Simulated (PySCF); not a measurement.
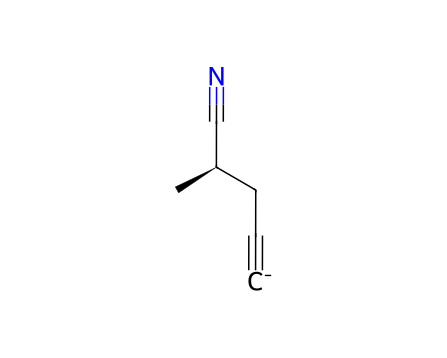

Charge −1, singlet. The computed structure is the end point of a GFN2-xTB optimisation. No frequency run is at hand to confirm it as a minimum. Properties computed with B3LYP/def2-SVPD, gas phase (PySCF 2.14.0).

What is the HOMO energy (Kohn–Sham orbital)?

−1.16 eV.

Give the mean static polarisability at this level.

89.5 bohr³.

Timing: a run of the TDDFT B3LYP/def2-SVPD calculation behind this (13 atoms in its input) took 24 s of wall time on one thread of Arm Neoverse V1, with a peak memory of 0.7 GiB. The host was shared with other jobs, which can slow a run.
